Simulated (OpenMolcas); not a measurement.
**Single-point calculation, with input and output: PO2**

PO2 (phosphorus dioxide), multiplicity 2, computed with HF/STO-3G, UHF (OpenMolcas 26.06).

The geometry comes from this level: GFN2-xTB.

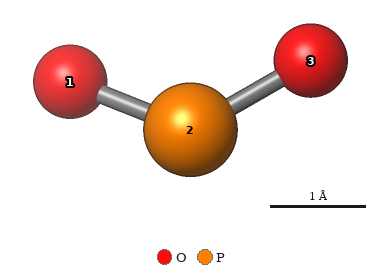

**Figure 1.** The structure (ball-and-stick view, seen at a tilt; atoms are numbered from 1 in the order of the input). Bond lengths as drawn: O–P 1.46 Å.

Results in brief:

- outcome: converged
- total energy: −484.440594 hartree
- basis functions: 19
- ⟨S²⟩: 0.789
- dipole moment: 1.34 debye
- hardware: 1 thread of Arm Neoverse V1, 112 GiB of memory available, shared host
- wall time: 2.1 s
- peak memory: 0.37 GiB

Notes:

Further notes kept with the run: the Hartree-Fock reference is not the lowest state of its kind.

The input:
```
&gateway
 baslib
 $CurrDir
 coord
 3
 angstrom
 O        0.331710       1.226310       0.317670
 P       -0.403940       0.077030      -0.212130
 O        0.072230      -1.303340      -0.105540
 basis
 STO-3G
 group
 NoSym

&seward

&scf
 uhf
 spin
 2
 scramble
 0.25
 prorbitals
 1 1
```

Run as:
```bash
export MOLCAS_MEM=1860
pymolcas step1.input > step1.log
```

What the program printed:
```
--- Start Module: gateway ---

                                              &GATEWAY

                       available to each process: 1.9 GB of memory, 1 thread

 Basis Set     1 Label: O.STO-3G
 Basis set is read from library:.
 basistype.tbl is not found

 Basis Set     2 Label: P.STO-3G
 Basis set is read from library:.
 basistype.tbl is not found

 Basis Set     3 Label: O.STO-3G
 Basis set is read from library:.
 basistype.tbl is not found

++    Symmetry information:
      ---------------------

                    Character Table for C1

                             E
                    a        1  x, y, xy, Rz, z, xz, Ry, yz, Rx, I
--

++    Basis set information:
      ----------------------

      Basis set label: O.STO-3G.........

      Electronic valence basis set:
      ------------------
      Associated Effective Charge   8.000000 au
      Associated Actual Charge      8.000000 au
      Nuclear Model: Point charge

      Shell  nPrim  nBasis  Cartesian Spherical Contaminant
         s       6       2        X
         p       3       1        X

      Basis set label: P.STO-3G.........

      Electronic valence basis set:
      ------------------
      Associated Effective Charge  15.000000 au
      Associated Actual Charge     15.000000 au
      Nuclear Model: Point charge

      Shell  nPrim  nBasis  Cartesian Spherical Contaminant
         s       9       3        X
         p       6       2        X

      Basis set label: O.STO-3G.........

      Electronic valence basis set:
      ------------------
      Associated Effective Charge   8.000000 au
      Associated Actual Charge      8.000000 au
      Nuclear Model: Point charge

      Shell  nPrim  nBasis  Cartesian Spherical Contaminant
         s       6       2        X
         p       3       1        X
--

++    Molecular structure info:
      -------------------------

                    ************************************************
                    **** Cartesian Coordinates / bohr, angstrom ****
                    ************************************************

     Center  Label                x              y              z                     x              y              z
        1      O1               0.626841       2.317390       0.600309              0.331710       1.226310       0.317670
        2      P2              -0.763336       0.145566      -0.400868             -0.403940       0.077030      -0.212130
        3      O3               0.136495      -2.462956      -0.199442              0.072230      -1.303340      -0.105540

                    ***************************************
                    *    InterNuclear Distances / bohr    *
                    ***************************************

               1 O1            2 P2            3 O3
    1 O1       0.000000
    2 P2       2.766183        0.000000
    3 O3       4.871524        2.766704        0.000000

                    *******************************************
                    *    InterNuclear Distances / angstrom    *
                    *******************************************

               1 O1            2 P2            3 O3
    1 O1       0.000000
    2 P2       1.463801        0.000000
    3 O3       2.577899        1.464077        0.000000

                    **************************************
                    *    Valence Bond Angles / degree    *
                    **************************************
                          Atom centers                 Phi
                      1 O1       2 P2       3 O3       123.40
--

            Nuclear Potential Energy             99.89155773 au

--- Stop Module: gateway /rc=_RC_ALL_IS_WELL_ ---

--- Start Module: seward ---

                                              &SEWARD

                       available to each process: 1.9 GB of memory, 1 thread

               SEWARD will generate:
                  Multipole Moment integrals up to order  2
                  Kinetic Energy integrals
                  Nuclear Attraction integrals (point charge)
                  One-Electron Hamiltonian integrals
                  Velocity integrals
                  Orbital angular momentum around ( -0.1816   0.0346  -0.0954 )
                  Velocity quadrupole around ( -0.1816   0.0346  -0.0954 )
                  Two-Electron Repulsion integrals

                   Integrals are discarded if absolute value <: 1.00E-14
                   Integral cutoff threshold is set to       <: 1.00E-16

            Nuclear Potential Energy             99.89155773 au

      Basis set specifications :
      Symmetry species         a
      Basis functions           19

--- Stop Module: seward /rc=_RC_ALL_IS_WELL_ ---

--- Start Module: scf ---

                                                &SCF

                       available to each process: 1.9 GB of memory, 1 thread

++    Input section:
      --------------

      Header of the integral files:

      Cartesian coordinates in angstrom:
      -----------------------------------------------------
      No.  Label        X            Y            Z
      -----------------------------------------------------
       1   O1         0.33171000   1.22631000   0.31767000
       2   P2        -0.40394000   0.07703000  -0.21213000
       3   O3         0.07223000  -1.30334000  -0.10554000
      -----------------------------------------------------
      Nuclear repulsion energy =   99.89155773
--

++    Orbital specifications:
      -----------------------

      Symmetry species               1
                                     a
      Frozen orbitals                0
      Occupied orbitals alpha       16
      Occupied orbitals beta        15
      Secondary orbitals alpha       3
      Secondary orbitals beta        4
      Deleted orbitals               0
      Total number of orbitals      19
      Number of basis functions     19
--

      Molecular charge                           0.000

++    Optimization specifications:
      ----------------------------

      SCF Algorithm: Conventional USCF
      D(i)-D(i-1) density differences are used
      Number of density matrices in core                 5
      Maximum number of NDDO SCF iterations            400
      Maximum number of HF SCF iterations              400
      Threshold for SCF energy change             1.00E-09
      Threshold for density matrix                1.00E-04
      Threshold for Fock matrix                   1.50E-04
      Threshold for linear dependence             1.00E-09
      Threshold at which DIIS is turned on        1.50E-01
      Maximum depth in the DIIS procedure                5
      Maximum depth in the BFGS Hessian update          30
      Threshold at which QNR/C2DIIS is turned on  7.50E-02
      Threshold for Norm(delta) (QNR/C2DIIS)      1.00E-03
      All orbitals punched on: UHFORB
--

      Input vectors read from INPORB
      Orbital file label: *Guess orbitals
      Start orbitals are scrambled in order to introduce symmetry breaking

++ Convergence information
                               UHF SCF        iterations: Energy and convergence statistics

Iter     Tot. SCF        One-elec.       Two-elec.     Energy      Max Dij or  Max Fij      DNorm      TNorm      AccCon     Time
         Energy          Energy          Energy        Change      Delta Norm                                                in Sec.
   1  -483.751116252  -872.277682559   288.635008580   0.00E+00    6.27E-01*   6.23E-01*    8.59E+00   8.56E+01   None         0.
   2  -483.390824212  -873.177723886   289.895341946   3.60E-01*   8.71E-01*   3.54E-01*    6.12E+00   8.63E+01   EDIIS        0.
   3  -484.293094775  -873.392897454   289.208244952  -9.02E-01*   4.85E-01*   1.74E-01*    3.38E+00   8.62E+01   EDIIS        0.
   4  -484.403783186  -873.017103569   288.721762655  -1.11E-01*   2.10E-01*   8.31E-02*    1.49E+00   8.59E+01   EDIIS        0.
   5  -484.431062663  -873.238201986   288.915581595  -2.73E-02*   1.33E-01*   4.72E-02*    7.70E-01   8.60E+01   EDIIS        0.
   6  -484.438090259  -873.124823379   288.795175392  -7.03E-03*   3.59E-02*   1.62E-02*    3.62E-01   8.60E+01   c2DIIS       0.
   7  -484.440161717  -873.157017263   288.825297818  -2.07E-03*   3.93E-02*   6.85E-03*    9.12E-02   8.60E+01   QNRc2DIIS    0.
   8  -484.440618383  -873.151382402   288.819206292  -4.57E-04*   1.67E-01*   5.55E-03*    6.47E-02   8.60E+01   QNRc2DIIS    0.
   9  -484.441478550  -873.139534169   288.806497890  -8.60E-04*   6.80E-02*   9.16E-03*    2.72E-01   8.60E+01   QNRc2DIIS    0.
  10  -484.441916764  -873.135777214   288.802302722  -4.38E-04*   3.96E-01*   6.79E-03*    1.04E-01   8.60E+01   QNRc2DIIS    0.
  11  -484.440179016  -873.153289350   288.821552606   1.74E-03*   7.25E-02*   8.37E-03*    6.16E-01   8.60E+01   QNRc2DIIS    0.
  12  -484.440487116  -873.144955396   288.812910552  -3.08E-04*   2.96E-02*   3.86E-03*    1.36E-01   8.60E+01   QNRc2DIIS    0.
  13  -484.440572393  -873.148332091   288.816201970  -8.53E-05*   2.19E-02*   1.80E-03*    4.40E-02   8.60E+01   QNRc2DIIS    0.
  14  -484.440594271  -873.145848252   288.813696253  -2.19E-05*   7.39E-03*   7.24E-04*    3.28E-02   8.60E+01   QNRc2DIIS    0.
  15  -484.440599773  -873.144942128   288.812784627  -5.50E-06*   1.08E-02*   4.59E-04*    1.14E-02   8.60E+01   QNRc2DIIS    0.
  16  -484.440606078  -873.144417119   288.812253314  -6.30E-06*   1.82E-02*   6.27E-04*    1.70E-02   8.60E+01   QNRc2DIIS    0.
  17  -484.440613767  -873.143990191   288.811818696  -7.69E-06*   4.54E-02*   9.49E-04*    2.85E-02   8.60E+01   QNRc2DIIS    0.
  18  -484.440593297  -873.144547806   288.812396781   2.05E-05*   4.01E-03*   4.14E-04*    7.03E-02   8.60E+01   QNRc2DIIS    0.
  19  -484.440594017  -873.144892680   288.812740935  -7.20E-07*   9.15E-03*   2.40E-04*    6.44E-03   8.60E+01   QNRc2DIIS    0.
  20  -484.440594699  -873.145953256   288.813800829  -6.82E-07*   9.78E-03*   4.35E-04*    1.52E-02   8.60E+01   QNRc2DIIS    0.
  21  -484.440594469  -873.145280755   288.813128558   2.31E-07*   1.12E-03*   2.73E-05     1.54E-02   8.60E+01   QNRc2DIIS    0.
  22  -484.440594472  -873.145172208   288.813020009  -2.91E-09*   1.02E-03*   6.70E-05     1.85E-03   8.60E+01   QNRc2DIIS    0.
  23  -484.440594488  -873.145260874   288.813108658  -1.63E-08*   5.48E-04    1.73E-05     1.67E-03   8.60E+01   QNRc2DIIS    0.
  24  -484.440594496  -873.145279535   288.813127311  -7.61E-09*   1.03E-03*   1.49E-05     8.89E-04   8.60E+01   QNRc2DIIS    0.
  25  -484.440594510  -873.145273671   288.813121432  -1.49E-08*   1.26E-03*   2.18E-05     1.68E-03   8.60E+01   QNRc2DIIS    0.
  26  -484.440594526  -873.145266366   288.813114112  -1.56E-08*   2.64E-03*   3.53E-05     2.03E-03   8.60E+01   QNRc2DIIS    0.
  27  -484.440594543  -873.145246262   288.813093991  -1.72E-08*   1.46E-03*   6.22E-05     4.24E-03   8.60E+01   QNRc2DIIS    0.
  28  -484.440594505  -873.145247487   288.813095254   3.80E-08*   1.36E-02*   5.44E-05     2.33E-03   8.60E+01   QNRc2DIIS    0.
  29  -484.440594397  -873.145250756   288.813098631   1.08E-07*   1.28E-03*   1.73E-05     2.16E-02   8.60E+01   QNRc2DIIS    0.
  30  -484.440594401  -873.145273200   288.813121071  -3.88E-09*   3.42E-04    5.36E-06     2.02E-03   8.60E+01   QNRc2DIIS    0.
  31  -484.440594401  -873.145270892   288.813118763  -2.66E-10    2.52E-04    2.72E-06     5.47E-04   8.60E+01   QNRc2DIIS    0.

       Convergence after  31 Iterations
--

 *****************************************************************************************************************************
 *                                             SCF/KS-DFT Program, Final results                                             *
 *                                                       Final Results                                                       *
 *****************************************************************************************************************************

::    Total SCF energy                               -484.4405944014
      One-electron energy                            -873.1452708922
      Two-electron energy                             288.8131187630
      Nuclear repulsion energy                         99.8915577278
      Kinetic energy (interpolated)                   480.1939163921
      Virial theorem                                    1.0088436731
      Total spin, S(S+1)                                0.7888620691
      Total spin, S                                     0.5192458335
      Max non-diagonal density matrix element           0.0001804465
      Max non-diagonal Fock matrix element              0.0000485218

      All orbitals with orbital energies smaller than  E(LUMO)+0.5 are printed

++    Molecular orbitals:
      -------------------

      Title: UHF orbitals (alpha)

      Molecular orbitals for symmetry species 1: a

          Orbital            1         2         3         4         5         6         7         8         9        10
          Energy          -79.0609  -20.1899  -20.1898   -7.3779   -5.2035   -5.2001   -5.1983   -1.3298   -1.2631   -0.6579
          Occ. No.          1.0000    1.0000    1.0000    1.0000    1.0000    1.0000    1.0000    1.0000    1.0000    1.0000

          Orbital           11        12        13        14        15        16        17        18        19
          Energy           -0.5243   -0.5163   -0.4849   -0.3701   -0.3314   -0.3020    0.2228    0.5471    0.6902
          Occ. No.          1.0000    1.0000    1.0000    1.0000    1.0000    1.0000    0.0000    0.0000    0.0000

--

      All orbitals with orbital energies smaller than  E(LUMO)+0.5 are printed

++    Molecular orbitals:
      -------------------

      Title: UHF orbitals (beta)

      Molecular orbitals for symmetry species 1: a

          Orbital            1         2         3         4         5         6         7         8         9        10
          Energy          -79.0602  -20.1769  -20.1767   -7.3766   -5.2069   -5.1995   -5.1930   -1.2726   -1.1944   -0.5879
          Occ. No.          1.0000    1.0000    1.0000    1.0000    1.0000    1.0000    1.0000    1.0000    1.0000    1.0000

          Orbital           11        12        13        14        15        16        17        18
          Energy           -0.4686   -0.4494   -0.3976   -0.2982   -0.2605    0.1904    0.2383    0.5674
          Occ. No.          1.0000    1.0000    1.0000    1.0000    1.0000    0.0000    0.0000    0.0000

--

++    Molecular charges:
      ------------------

      Mulliken charges per centre and basis function type
      ---------------------------------------------------

                            O1                      P2                      O3
                     alpha        beta       alpha        beta       alpha        beta
      1s           1.9675      1.9676      2.8111      2.7541      1.9675      1.9676
      2px          0.8995      0.5295      1.5485      1.4278      0.9240      0.5911
      2pz          0.8262      0.7009      1.4232      1.4194      0.8475      0.7529
      2py          0.7683      0.7831      1.2937      1.4373      0.7229      0.6689
      Total        4.4615      3.9810      7.0765      7.0385      4.4620      3.9805
      Total              8.4425                 14.1150                  8.4425

      Charge           -0.4425                  0.8850                 -0.4425

      Total electronic charge=   31.000000

      Total            charge=   -0.000000
--

++    Molecular orbitals:
      -------------------

      Title: Natural orbitals

      Molecular orbitals for symmetry species 1: a

          Orbital            1         2         3         4         5         6         7         8         9        10
          Energy          -79.0606  -20.1831  -20.1829   -7.3772   -5.1981   -5.2035   -5.1986   -1.2136   -1.2098   -0.5711
          Occ. No.          2.0000    2.0000    2.0000    2.0000    2.0000    2.0000    2.0000    2.0000    2.0000    2.0000

          Orbital           11        12        13        14        15        16        17        18        19
          Energy           -0.3894   -0.3149   -0.4768   -0.6148   -0.3957   -0.0618    0.7244    0.5552    0.2304
          Occ. No.          2.0000    2.0000    1.9993    1.9989    1.9822    1.0000    0.0178    0.0011    0.0007

--

++    Molecular properties:
      ---------------------

      Charge (e):
                      =   -0.0000
      Dipole Moment (debye):
      Origin of the operator (angstrom)=   -0.0961    0.0183   -0.0505
                   X= -1.1698E+00               Y=  2.2380E-01               Z= -6.1424E-01           Total=  1.3401E+00
      Quadrupole Moment (debye*angstrom):
      Origin of the operator (angstrom)=   -0.0961    0.0183   -0.0505
                  XX= -1.8902E+01              XY= -5.8735E-01              XZ= -8.6339E-01              YY= -2.5764E+01
                  YZ= -1.2469E+00              ZZ= -1.8052E+01
      In traceless form (debye*angstrom)
                  XX=  3.0059E+00              XY= -8.8103E-01              XZ= -1.2951E+00              YY= -7.2870E+00
                  YZ= -1.8703E+00              ZZ=  4.2811E+00
--

--- Stop Module: scf /rc=_RC_ALL_IS_WELL_ ---
--- Module scf spent 1 second ---

.##################.
.# Happy landing! #.
.##################.

    Timing: Wall=1.87 User=1.50 System=0.35
```
